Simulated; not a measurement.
## Geometry relaxation, with input and output: GeHBr

System: GeHBr.
Method: B3LYP5/cc-pVTZ, RKS.

The geometry comes from this level: PBE0-D4/def2-TZVP. Figures and captions count atoms from 1; the log counts them from 0 in places.

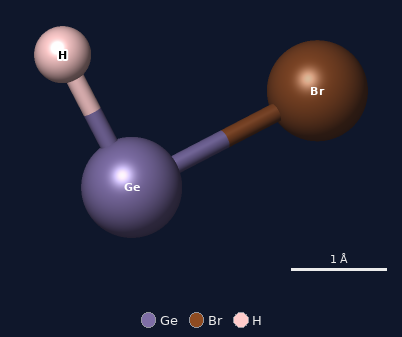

Fig. 1: The starting structure (ball-and-stick view, seen at a tilt). Sticks mark near contacts. Bond lengths as drawn: Br–Ge 2.34 Å and Ge–H 1.60 Å.

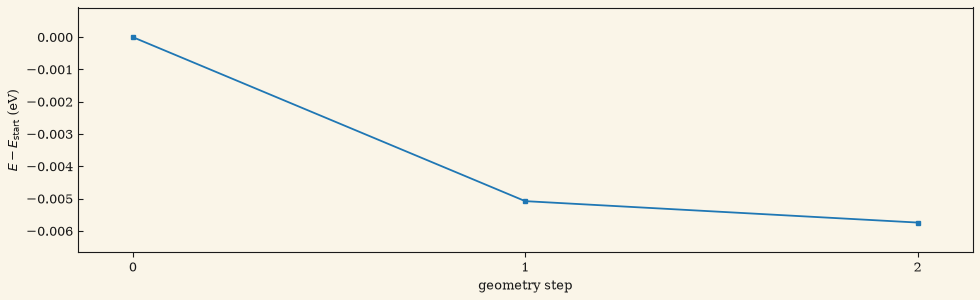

Fig. 2: Progress of the relaxation, step by step (the first geometry is step 0 here and step 1 in the log).

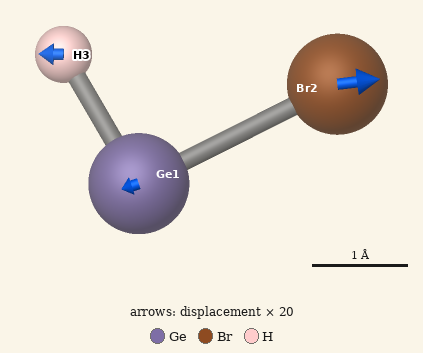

Fig. 3: The starting structure with the displacements as blue arrows, magnified 20 times (ball-and-stick view, seen at a tilt). The two geometries are laid on each other by the best rigid fit. After 2 geometry steps the energy has fallen by 0.006 eV. The largest force component goes from 0.35 to 0.0096 eV/Å. The largest move after the best rigid fit is that of Br2, 0.023 Å. By element the largest moves are Br 0.023 Å, H 0.013 Å, Ge 0.010 Å. Distances before and after: Ge1–Br2 2.339 → 2.370 Å, Ge1–H3 1.598 → 1.603 Å. (Atoms are counted from 1 in the order of the input.)

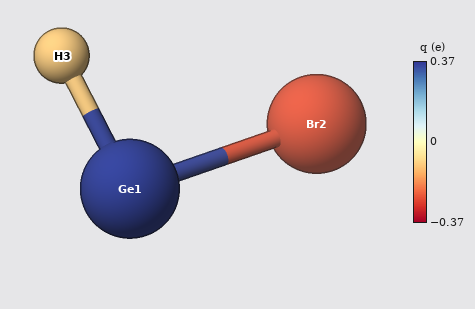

Fig. 4: Mulliken charges, as the colour of each atom (ball-and-stick view, seen at a tilt; atoms are numbered from 1 in the order of the input). By element: Ge +0.35, Br −0.25 and H −0.10 e.

These pictures come from the run below.

The input
```yaml
crystal:
  periodic: [false, false, false]
  atoms:
    - symbol: Ge
      position_ang: [0.359400, -0.859900, 0.094000]
    - symbol: Br
      position_ang: [0.673600, 1.417200, 0.525900]
    - symbol: H
      position_ang: [-1.044000, -0.622200, -0.633200]
basis:
  gaussian:
    orbitals: cc-pVTZ
relax: {}
hamiltonian:
  xc: {name: B3LYP5, exx: 0.2}
```

Launch command:
```bash
dft run in.yaml --threads 1 --pin off --max-ram 2610MiB --events-out events.jsonl --progress --plain --runs-dir runs
```

What the program printed
```
The last accepted step is kept in runs//last_step.txt (removed where the run ends without a failure and the disk answers)
Functional definition: unnamed
  parameter a_1 = 0.2
  exchange = (1 - a_1)*0.1*slater_x + (1 - a_1)*0.9*b88_x + a_1*exact_x
  correlation = 0.19*vwn5_c + 0.81*lyp_c
878 factors; their error is unknown
mean field evaluation 1: about -126577.3487 eV, gradient 1.6e1 eV
mean field evaluation 2: about -126577.1527 eV, gradient 1.9e1 eV
mean field evaluation 4: about -126577.9591 eV, gradient 8.4e-1 eV
mean field evaluation 8: about -126578.3078 eV, gradient 3.2e-1 eV
mean field evaluation 16: about -126578.3079 eV, gradient 7.1e-5 eV
mean field -126578.30787340 eV, -4651.6670164889 hartree, gradient 7.1e-5 eV, S^2 0.000000; 0 other end points of the search recorded, 0 dependent functions left out
the calculation of the forces begins
reference -126578.30806883 eV, -4651.6670236707 hartree; 34, 34 occupied and 66, 66 virtual orbitals, 878 factors
relax step   1: F+E_penalty+E_count = -126578.30787340 eV  Δ(F+E_penalty+E_count) = +0.000e0 eV  max|allowed force component| = 3.493e-1 eV/Å  Δτ_max = 0.0000 Å  (27 SCF iters, accepted)
these checks for a lower state are left out or cut short: starts, cluster_reference, orbital_swaps, neighbouring_geometries, increment
878 factors; their error is unknown
mean field -126578.31294763 eV, -4651.6672029634 hartree, gradient 1.1e-5 eV, S^2 0.000000; 0 other end points of the search recorded, 0 dependent functions left out
the calculation of the forces begins
reference -126578.31314346 eV, -4651.6672101599 hartree; 34, 34 occupied and 66, 66 virtual orbitals, 878 factors
relax step   2: F+E_penalty+E_count = -126578.31294763 eV  Δ(F+E_penalty+E_count) = -5.074e-3 eV  max|allowed force component| = 4.840e-2 eV/Å  Δτ_max = 0.0323 Å  (31 SCF iters, accepted)
these checks for a lower state are left out or cut short: starts, cluster_reference, orbital_swaps, neighbouring_geometries, increment
878 factors; their error is unknown
mean field evaluation 32: about -126578.3136 eV, gradient 1.3e-5 eV
mean field -126578.31361112 eV, -4651.6672273463 hartree, gradient 1.3e-5 eV, S^2 0.000000; 0 other end points of the search recorded, 0 dependent functions left out
the calculation of the forces begins
reference -126578.31380691 eV, -4651.6672345413 hartree; 34, 34 occupied and 66, 66 virtual orbitals, 878 factors
relax step   3: F+E_penalty+E_count = -126578.31361112 eV  Δ(F+E_penalty+E_count) = -6.635e-4 eV  max|allowed force component| = 9.590e-3 eV/Å  Δτ_max = 0.0133 Å  (31 SCF iters, accepted)
878 factors; their error is unknown
mean field -126578.31361112 eV, -4651.6672273463 hartree, gradient 1.3e-5 eV, S^2 0.000000; 1 other end points of the search recorded, 0 dependent functions left out
the calculation of the forces begins
reference -126578.31380691 eV, -4651.6672345413 hartree; 34, 34 occupied and 66, 66 virtual orbitals, 878 factors
Total energy: -126578.31380691 eV, -4651.6672345413 hartree
Atom 0 at     0.356857    -0.868982     0.091584 Å, force    -0.009590     0.005853    -0.004481 eV/Å
Atom 1 at     0.683210     1.436518     0.533298 Å, force     0.000895    -0.002375     0.000207 eV/Å
Atom 2 at    -1.051067    -0.632437    -0.638182 Å, force     0.008695    -0.003478     0.004274 eV/Å
Dipole moment:    -0.042985    -0.383308    -0.067377 e Å
```

Trajectory as extended XYZ (Å, eV, eV/Å), 3 frames, from step=1 to step=3
```
3
Properties=species:S:1:pos:R:3:forces:R:3 step=1 energy=-126578.30787
Ge    0.3594   -0.8599    0.0940   -0.0147  -0.3281  -0.0458
Br    0.6736    1.4172    0.5259    0.0667   0.3493   0.0762
H    -1.0440   -0.6222   -0.6332   -0.0520  -0.0212  -0.0304
3
Properties=species:S:1:pos:R:3:forces:R:3 step=2 energy=-126578.31295
Ge    0.3530   -0.8616    0.0904    0.0355  -0.0409   0.0143
Br    0.6916    1.4410    0.5383   -0.0302  -0.0075  -0.0171
H    -1.0556   -0.6443   -0.6420   -0.0052   0.0484   0.0028
3
Properties=species:S:1:pos:R:3:forces:R:3 step=3 energy=-126578.31361
Ge    0.3569   -0.8690    0.0916   -0.0096   0.0059  -0.0045
Br    0.6832    1.4365    0.5333    0.0009  -0.0024   0.0002
H    -1.0511   -0.6324   -0.6382    0.0087  -0.0035   0.0043
```

Summary

| quantity | value |
| --- | --- |
| outcome | converged |
| total energy | −4651.667235 hartree |
| basis functions | 100 |
| largest force | 0.012 eV/Å |
| SCF solution under orbital rotations | stable |
| dipole moment | 1.88 D |
| hardware | 1 thread of AMD EPYC (Zen 3), 192 GiB of memory available, shared host |
| wall time | 17 s |
| peak memory | 0.22 GiB |
